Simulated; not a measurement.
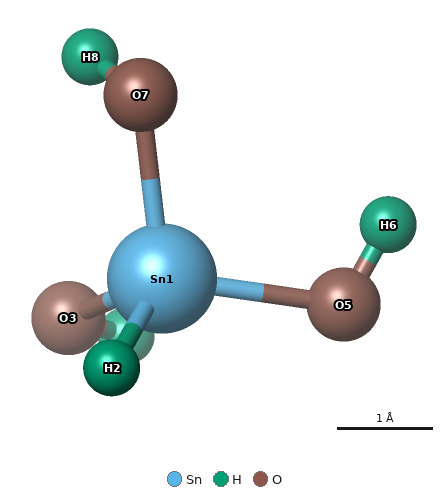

*The input geometry (ball-and-stick view, seen at a tilt; atoms are numbered from 1 in the order of the input). Sticks mark near contacts.*

Bond lengths as drawn: H–O 0.97 Å, H–Sn 1.70 Å and O–Sn 1.98 Å.

Run report: SnH4O3, nudged elastic band

- system: SnH4O3
- method: RKS PBE0-D4/def2-SVP

It belongs to a series of runs on one base structure; here: band between the two ends. Figures and captions count atoms from 1; the log counts them from 0 in places.

**The program's output**
```
Engine: dft, aarch64-unknown-linux-gnu
Functional definition: PBE0
  parameter a = 0.25
  parameter kappa = 0.804
  parameter beta = 0.06672455060314922
  exchange = (1 - a)*pbe_x(kappa = kappa, mu = beta*pi^2/3) + a*exact_x
  correlation = pbe_c(beta = beta)
1005 factors; integrals over basis functions are off by at most 3.2e-4 eV
mean field evaluation 1: about -12014.9684 eV, gradient 8.2e1 eV
mean field evaluation 2: about -11989.2306 eV, gradient 1.4e2 eV
mean field evaluation 4: about -12026.9316 eV, gradient 1.7e0 eV
mean field evaluation 8: about -12026.9399 eV, gradient 2.3e-1 eV
mean field evaluation 16: about -12026.9400 eV, gradient 1.3e-5 eV
mean field -12026.94002382 eV, -441.9818937227 hartree, gradient 1.3e-5 eV, S^2 0.000000; 0 other end points of the search recorded, 0 dependent functions left out
the calculation of the forces begins
reference -12026.94005285 eV, -441.9818947895 hartree; 25, 25 occupied and 63, 63 virtual orbitals, 1005 factors
1007 factors; integrals over basis functions are off by at most 9.0e-4 eV
mean field evaluation 32: about -12027.9148 eV, gradient 4.2e-5 eV
mean field -12027.91482113 eV, -442.0177168629 hartree, gradient 4.2e-5 eV, S^2 0.000000; 0 other end points of the search recorded, 0 dependent functions left out
[... from here on the field's lines of each further geometry are left out, up to the last ...]
NEB iter   1: max|band force component| = 5.885e1 eV/Å  barrier→ = 12.6865 eV  barrier← = 13.6716 eV  Δτ_max = 0.2000 Å  (179 SCF iters)
NEB iter   2: max|band force component| = 5.889e0 eV/Å  barrier→ = 2.3576 eV  barrier← = 3.3427 eV  Δτ_max = 0.1989 Å  (164 SCF iters)
NEB iter   3: max|band force component| = 3.692e0 eV/Å  barrier→ = 1.9424 eV  barrier← = 2.9275 eV  Δτ_max = 0.1976 Å  (148 SCF iters)
NEB iter   4: max|band force component| = 1.210e0 eV/Å  barrier→ = 1.7178 eV  barrier← = 2.7028 eV  Δτ_max = 0.2000 Å  (152 SCF iters)
NEB iter   5: max|band force component| = 7.860e-1 eV/Å  barrier→ = 1.9324 eV  barrier← = 2.9175 eV  Δτ_max = 0.1966 Å  (150 SCF iters)
NEB iter   6: max|band force component| = 3.392e0 eV/Å  barrier→ = 1.9529 eV  barrier← = 2.9380 eV  Δτ_max = 0.1001 Å  (149 SCF iters)
NEB iter   7: max|band force component| = 3.355e0 eV/Å  barrier→ = 1.9635 eV  barrier← = 2.9485 eV  Δτ_max = 0.0503 Å  (152 SCF iters)
NEB iter   8: max|band force component| = 2.325e0 eV/Å  barrier→ = 1.9140 eV  barrier← = 2.8991 eV  Δτ_max = 0.0995 Å  (152 SCF iters)
NEB iter   9: max|band force component| = 6.744e-1 eV/Å  barrier→ = 2.0346 eV  barrier← = 3.0197 eV  Δτ_max = 0.1917 Å  (149 SCF iters)
NEB iter  10: max|band force component| = 6.068e-1 eV/Å  barrier→ = 1.9676 eV  barrier← = 2.9526 eV  Δτ_max = 0.1973 Å  (149 SCF iters)
NEB iter  11: max|band force component| = 5.090e-1 eV/Å  barrier→ = 1.9080 eV  barrier← = 2.8931 eV  CI = image 3  Δτ_max = 0.1958 Å  (157 SCF iters)
NEB iter  12: max|band force component| = 1.201e0 eV/Å  barrier→ = 1.9095 eV  barrier← = 2.8946 eV  CI = image 3  Δτ_max = 0.1001 Å  (169 SCF iters)
NEB iter  13: max|band force component| = 7.359e-1 eV/Å  barrier→ = 1.8994 eV  barrier← = 2.8844 eV  CI = image 3  Δτ_max = 0.1001 Å  (151 SCF iters)
NEB iter  14: max|band force component| = 4.312e-1 eV/Å  barrier→ = 1.8932 eV  barrier← = 2.8782 eV  CI = image 3  Δτ_max = 0.0996 Å  (151 SCF iters)
NEB iter  15: max|band force component| = 2.409e-1 eV/Å  barrier→ = 1.8920 eV  barrier← = 2.8770 eV  CI = image 3  Δτ_max = 0.0994 Å  (152 SCF iters)
NEB iter  16: max|band force component| = 1.094e-1 eV/Å  barrier→ = 1.8918 eV  barrier← = 2.8768 eV  CI = image 3  Δτ_max = 0.0799 Å  (156 SCF iters)
NEB iter  17: max|band force component| = 9.523e-2 eV/Å  barrier→ = 1.8917 eV  barrier← = 2.8767 eV  CI = image 3  Δτ_max = 0.1111 Å  (149 SCF iters)
NEB iter  18: max|band force component| = 1.780e-1 eV/Å  barrier→ = 1.8916 eV  barrier← = 2.8767 eV  CI = image 3  Δτ_max = 0.0557 Å  (132 SCF iters)
the calculation of the forces begins
reference -12027.71433514 eV, -442.0103491388 hartree; 25, 25 occupied and 63, 63 virtual orbitals, 1007 factors
1005 factors; integrals over basis functions are off by at most 1.0e-3 eV
mean field -12025.05120253 eV, -441.9124808205 hartree, gradient 1.8e-5 eV, S^2 0.000000; 1 other end points of the search recorded, 0 dependent functions left out
the calculation of the forces begins
reference -12025.05123073 eV, -441.9124818567 hartree; 25, 25 occupied and 63, 63 virtual orbitals, 1005 factors
NEB iter  19: max|band force component| = 4.414e-2 eV/Å  barrier→ = 1.8916 eV  barrier← = 2.8767 eV  CI = image 3  Δτ_max = 0.0000 Å  (286 SCF iters)
```

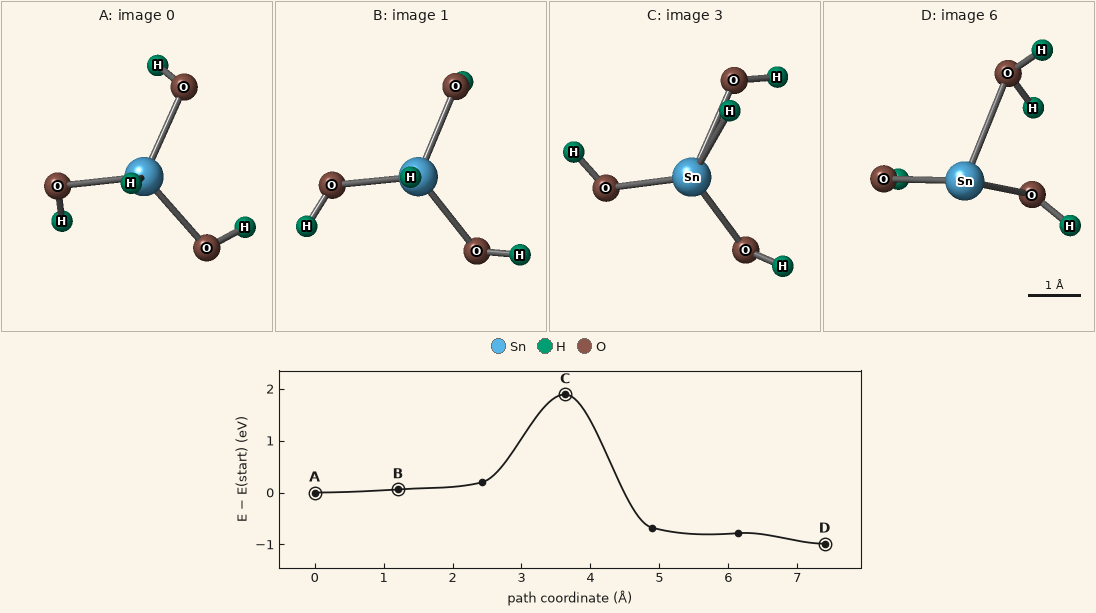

*Images of the last band (counted from 0; ball-and-stick, seen on its broad side) above the energy along the path; the line is a cubic interpolation that uses the forces.*

The highest image is number 3, 1.892 eV above the start and 2.877 eV above the end (the climbing image); the end lies 0.985 eV below the start. The path is 7.40 Å long. The band converged in 19 iterations.

```
Total energy: -12025.16499653 eV, -441.9166626730 hartree
Atom 0 at    -0.434107    -0.079588     0.405124 Å, force    -0.000672    -0.001309    -0.001273 eV/Å
Atom 1 at     0.722616     0.029664     1.741156 Å, force     0.000236     0.000029    -0.001028 eV/Å
Atom 2 at     1.677668     0.114938     0.479761 Å, force     0.002489    -0.002035     0.001124 eV/Å
Atom 3 at     2.260413    -0.618058     0.226191 Å, force    -0.001275     0.001987     0.000228 eV/Å
Atom 4 at    -1.090354     1.144165    -0.997925 Å, force    -0.000612    -0.000357    -0.001069 eV/Å
Atom 5 at    -0.848630     2.059033    -0.808723 Å, force    -0.000000     0.000795     0.000274 eV/Å
Atom 6 at    -0.881942    -1.785475    -0.493729 Å, force    -0.000146     0.002515     0.003070 eV/Å
Atom 7 at    -0.970866    -2.513180     0.132545 Å, force    -0.000020    -0.001626    -0.001326 eV/Å
Dipole moment:     0.087187    -0.132171     0.622172 e Å
this run last wrote the band of iteration 19 to [file]
```

**The last band as extended XYZ (Å, eV, eV/Å)**
```
8
Properties=species:S:1:pos:R:3:forces:R:3 image=0 energy=-12027.05661
Sn    0.0136   -0.0519    0.6460    0.0026  -0.0077  -0.0262
H    -0.1041    0.3813    2.2841    0.0006  -0.0019  -0.0108
O     1.8279   -0.6787    0.1757    0.0004  -0.0023   0.0103
H     2.1654   -0.2062   -0.5955   -0.0069   0.0043   0.0023
O    -0.3985    1.4569   -0.5616    0.0027   0.0061   0.0091
H    -1.0840    1.2105   -1.1951    0.0009  -0.0071   0.0043
O    -1.2318   -1.5071    0.1568   -0.0053   0.0024   0.0113
H    -0.7538   -2.2533   -0.2260    0.0050   0.0062  -0.0004
8
Properties=species:S:1:pos:R:3:forces:R:3 image=1 energy=-12026.99472
Sn    0.0274   -0.0637    0.4533    0.0133   0.0023   0.0105
H    -0.3069    0.2448    2.0974   -0.0239   0.0131   0.0050
O     1.9712   -0.3332    0.3169    0.0100  -0.0460   0.0254
H     2.2510   -0.5280   -0.5850   -0.0008   0.0214  -0.0389
O    -0.3843    1.3914   -0.8065    0.0813   0.0313  -0.0020
H    -1.3061    1.6690   -0.8020   -0.0738  -0.0488  -0.0004
O    -0.9406   -1.6269   -0.2801   -0.0188   0.0198   0.0045
H    -0.8769   -2.4020    0.2904    0.0127   0.0069  -0.0041
8
Properties=species:S:1:pos:R:3:forces:R:3 image=2 energy=-12026.86142
Sn   -0.0991   -0.0974    0.3717    0.1518  -0.0207  -0.0079
H    -0.1984    0.1473    2.0503   -0.4234   0.0411   0.1427
O     1.8612    0.0773    0.2093    0.0827  -0.0065  -0.1232
H     2.2918   -0.6806   -0.1976    0.0163  -0.0284  -0.2009
O    -1.0303    1.1396   -0.8453    0.0136   0.0021   0.0771
H    -0.6913    2.0414   -0.8212    0.0687   0.0013   0.0221
O    -0.7467   -1.8037   -0.3726    0.0748  -0.0104   0.0427
H    -0.9524   -2.4724    0.2898    0.0154   0.0215   0.0473
8
Properties=species:S:1:pos:R:3:forces:R:3 image=3 energy=-12025.16497
Sn   -0.4341   -0.0796    0.4051   -0.0007  -0.0013  -0.0013
H     0.7226    0.0297    1.7412    0.0002   0.0000  -0.0010
O     1.6777    0.1149    0.4798    0.0025  -0.0020   0.0011
H     2.2604   -0.6181    0.2262   -0.0013   0.0020   0.0002
O    -1.0904    1.1442   -0.9979   -0.0006  -0.0004  -0.0011
H    -0.8486    2.0590   -0.8087    0.0000   0.0008   0.0003
O    -0.8819   -1.7855   -0.4937   -0.0001   0.0025   0.0031
H    -0.9709   -2.5132    0.1325    0.0000  -0.0016  -0.0013
8
Properties=species:S:1:pos:R:3:forces:R:3 image=4 energy=-12027.73013
Sn   -0.9722    0.0460    0.5287   -0.2007   0.0438   0.0455
H     1.5094   -0.1492    1.6442    0.2814  -0.0791  -0.0284
O     1.4781    0.1203    0.7167   -0.0771   0.0040   0.0897
H     1.7393   -0.6660    0.2092   -0.1896  -0.0092   0.0047
O    -0.8922    1.1091   -1.1632    0.0752  -0.0176  -0.0566
H    -0.9489    2.0522   -0.9712   -0.0383   0.0078  -0.0452
O    -0.5527   -1.7094   -0.3851    0.1286   0.0288   0.0217
H    -0.9260   -2.4515    0.1051    0.0205   0.0215  -0.0313
8
Properties=species:S:1:pos:R:3:forces:R:3 image=5 energy=-12027.83899
Sn   -0.9453    0.2912    0.5997   -0.0253  -0.0704  -0.0134
H     1.7212   -0.3824    1.6509   -0.0441   0.0355  -0.0087
O     1.3895   -0.0576    0.8047    0.0273   0.0745  -0.0276
H     1.0863   -0.8721    0.2829    0.1132   0.0133   0.0222
O    -0.5634    1.3861   -1.0318   -0.0243  -0.0328  -0.0480
H    -1.3567    1.7686   -1.4269    0.0767   0.0339   0.0848
O    -0.2793   -1.4857   -0.2947   -0.0631  -0.0230  -0.0211
H    -0.6174   -2.2967    0.0995   -0.0604  -0.0309   0.0118
8
Properties=species:S:1:pos:R:3:forces:R:3 image=6 energy=-12028.04167
Sn   -1.0392    0.3006    0.8174    0.0031  -0.0148   0.0009
H     1.7728   -0.3445    1.5983    0.0052  -0.0008   0.0050
O     1.3796    0.0198    0.7965   -0.0026  -0.0010  -0.0036
H     1.0876   -0.7620    0.2496   -0.0046   0.0006  -0.0015
O    -0.9678    1.5350   -0.7438   -0.0012   0.0075  -0.0077
H    -0.5832    1.0905   -1.5112    0.0014  -0.0001  -0.0011
O    -0.4035   -1.3155   -0.3425   -0.0026   0.0084   0.0099
H    -0.8114   -2.1724   -0.1800    0.0014   0.0001  -0.0018
```

The run was set up as follows.

**The input**
```yaml
crystal:
  periodic: [false, false, false]
  atoms:
    - { symbol: Sn, position_ang: [0.013554, -0.051943, 0.645968] }
    - { symbol: H, position_ang: [-0.104074, 0.38133, 2.284069] }
    - { symbol: O, position_ang: [1.827929, -0.678652, 0.175678] }
    - { symbol: H, position_ang: [2.165447, -0.206165, -0.595459] }
    - { symbol: O, position_ang: [-0.398493, 1.45692, -0.561633] }
    - { symbol: H, position_ang: [-1.084035, 1.210473, -1.195051] }
    - { symbol: O, position_ang: [-1.231767, -1.507132, 0.156817] }
    - { symbol: H, position_ang: [-0.753762, -2.253332, -0.22599] }
basis:
  gaussian: { orbitals: def2-SVP }
hamiltonian:
  xc: pbe0
  dispersion: d4
neb:
  order_check: false
  images: 5
  f_tol: 0.05
  max_iterations: 60
  spring: 20.0
  final_atoms:
    - { symbol: Sn, position_ang: [-1.03924683, 0.30056951, 0.8174155] }
    - { symbol: H, position_ang: [1.77281737, -0.34450199, 1.59834342] }
    - { symbol: O, position_ang: [1.37963777, 0.01979722, 0.79651589] }
    - { symbol: H, position_ang: [1.08756837, -0.76203506, 0.24959849] }
    - { symbol: O, position_ang: [-0.96782269, 1.53500378, -0.74378678] }
    - { symbol: H, position_ang: [-0.5832432, 1.0905011, -1.5112069] }
    - { symbol: O, position_ang: [-0.40352929, -1.31547996, -0.34249886] }
    - { symbol: H, position_ang: [-0.81138251, -2.1723556, -0.17998176] }
  initial_path:
    images:
      - { positions_ang: [[0.013554, -0.051943, 0.645968], [-0.104074, 0.38133, 2.284069], [1.827929, -0.678652, 0.175678], [2.165447, -0.206165, -0.595459], [-0.398493, 1.45692, -0.561633], [-1.084035, 1.210473, -1.195051], [-1.231767, -1.507132, 0.156817], [-0.753762, -2.253332, -0.22599]] }
      - { positions_ang: [[0.00976806, -0.03560505, 0.42797924], [0.28502751, 0.27073342, 2.06109903], [1.90422792, -0.44785662, 0.33657148], [2.23444532, -0.45163032, -0.20357183], [-0.56702121, 1.49638617, -0.61842649], [-1.34213498, 1.2534159, -1.11802145], [-1.12574722, -1.54528385, -0.10291428], [-0.9637664, -2.18866066, -0.0983167]] }
      - { positions_ang: [[0.00598212, -0.0192671, 0.20999047], [0.67412902, 0.16013683, 1.83812907], [1.98052684, -0.21706123, 0.49746496], [2.30344365, -0.69709563, 0.18831533], [-0.73554943, 1.53585235, -0.67521997], [-1.60023497, 1.2963588, -1.0409919], [-1.01972743, -1.58343571, -0.36264556], [-1.17377079, -2.12398931, 0.0293566]] }
      - { positions_ang: [[0.00219617, -0.00292914, -0.00799829], [1.06323053, 0.04954025, 1.6151591], [2.05682576, 0.01373415, 0.65835844], [2.37244197, -0.94256095, 0.5802025], [-0.90407764, 1.57531852, -0.73201346], [-1.85833495, 1.3393017, -0.96396235], [-0.91370765, -1.62158756, -0.62237684], [-1.38377519, -2.05931797, 0.1570299]] }
      - { positions_ang: [[-0.34495149, 0.09823708, 0.26713964], [1.29975948, -0.08180716, 1.60955387], [1.83109643, 0.01575518, 0.70441092], [1.94415077, -0.88238565, 0.47000116], [-0.92532599, 1.56188027, -0.7359379], [-1.43330437, 1.25636816, -1.1463772], [-0.7436482, -1.51955169, -0.52908418], [-1.19297763, -2.09699718, 0.04469268]] }
      - { positions_ang: [[-0.69209916, 0.19940329, 0.54227757], [1.53628843, -0.21315458, 1.60394865], [1.6053671, 0.0177762, 0.7504634], [1.51585957, -0.82221036, 0.35979983], [-0.94657434, 1.54844202, -0.73986234], [-1.00827379, 1.17343463, -1.32879205], [-0.57358874, -1.41751583, -0.43579152], [-1.00218007, -2.13467639, -0.06764454]] }
      - { positions_ang: [[-1.03924683, 0.30056951, 0.8174155], [1.77281737, -0.34450199, 1.59834342], [1.37963777, 0.01979722, 0.79651589], [1.08756837, -0.76203506, 0.24959849], [-0.96782269, 1.53500378, -0.74378678], [-0.5832432, 1.0905011, -1.5112069], [-0.40352929, -1.31547996, -0.34249886], [-0.81138251, -2.1723556, -0.17998176]] }
```

Launched with:
```bash
dft run input.yaml --threads 2 --pin off --max-ram 3072MiB --backend cpu --events-out ev --progress --plain --runs-dir out
```

**Key numbers**

| quantity | value |
| --- | --- |
| outcome | converged |
| highest image above the start | 1.892 eV |
| highest image above the end | 2.877 eV |
| hardware | 2 threads of Arm Neoverse N1, 24 GiB of memory available, shared host |
| wall time | 5.8 min (CPU time 11 min) |
| peak memory | 0.19 GiB |

**Remarks**

Whether the highest image is a saddle point, and of what order, was not checked.
